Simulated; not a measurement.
**BCl$_{2}$HO···H$_{2}$O: density, localisation and related maps**

Input file:

```
crystal:
  periodic: [false, false, false]
  atoms:
    - { symbol: B, position_ang: [-0.100569, -0.399448, -0.050589] }
    - { symbol: Cl, position_ang: [0.091862, -0.788023, 1.729178] }
    - { symbol: O, position_ang: [0.949703, -0.403406, -0.868708] }
    - { symbol: H, position_ang: [1.791369, -0.469361, -0.403933] }
    - { symbol: Cl, position_ang: [-1.729654, -0.312912, -0.706818] }
    - { symbol: O, position_ang: [-0.113105, 2.112566, 0.648183] }
    - { symbol: H, position_ang: [-0.996445, 2.275218, 0.296147] }
    - { symbol: H, position_ang: [-0.286962, 1.749166, 1.54454] }
basis:
  gaussian: { orbitals: def2-SVP }
hamiltonian:
  xc: pbe0
  dispersion: d4
relax:
  f_tol: 0.03
  max_steps: 50
output:
  orbitals: {}
```

Command:

```sh
dft run input.yaml --threads 2 --pin off --max-ram 3072MiB --backend cpu --events-out ev --progress --plain --runs-dir out
```

The fields are those of the relaxed geometry.

The calculation used RKS PBE0-D4/def2-SVP.

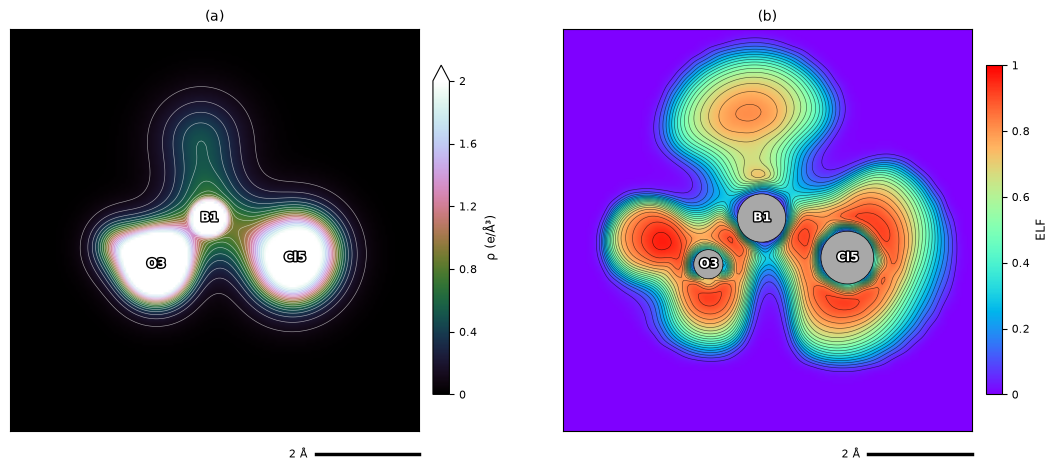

Figure 1. (a) electron density; (b) ELF on the plane of atoms O3, B1 and Cl5. Grey discs cover the atomic cores in the ELF map.

> What do the fields say about this system?

- The section cuts through B, O and Cl sites.
- B–O (1.36 Å): the density is about 2.1 e/Å³ at the midpoint; the ELF peaks at about 0.90 between the atoms; a polar covalent bond.
- B–Cl (1.82 Å): ρ is about 1.2 e/Å³ halfway; the ELF peaks at about 0.90 between the atoms, as expected for a polar covalent bond.
- The ELF also peaks beside Cl5, O3 and Cl2, away from the bonds: lone-pair regions.

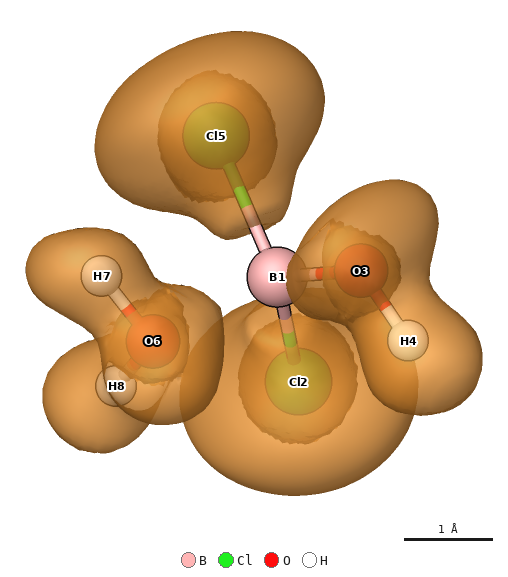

Figure 2. Isosurface of the ELF at 0.75 (orange), seen across its widest extent. Only the valence region is drawn (cores and ρ < 0.01 e/Å³ removed).

> Describe the localisation domains.

At this value the surface marks out two regions on Cl in which the atom's valence shell and bonds are merged and two joined regions spread over several atoms (H, O), in which their bonds and any lone pairs are merged.


B1···O6 (1.76 Å): the ELF peaks at about 0.90 between the atoms.

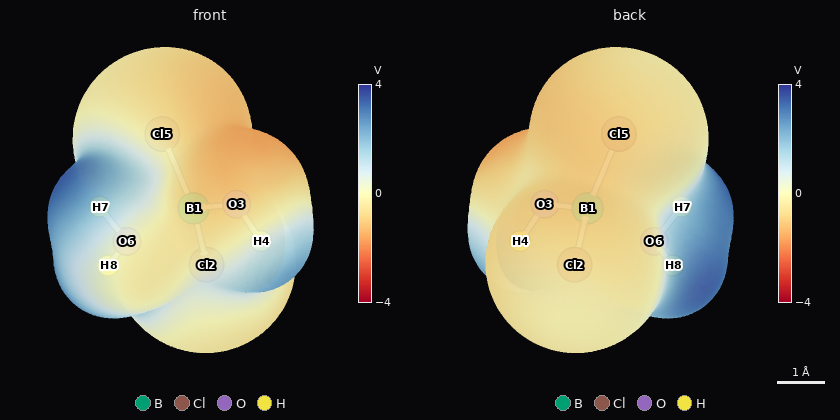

Figure 3. The molecular electrostatic potential painted on the density surface at 0.002 e/bohr³, seen from the front and from behind; the colour scale runs from red (negative) to blue (positive).

> Describe the electrostatic potential map.

The most negative region (about −1.6 V) lies over O3, the most positive (about +3.4 V) over H7 and H8. O3 is a likely acceptor of a hydrogen bond.

Timing: the PBE0-D4/def2-SVP relaxation behind this (8 atoms in its input) took 56 s on 2 threads of Arm Neoverse N1, with a peak memory of 0.19 GiB. The host was shared with other jobs. The program was a development build.
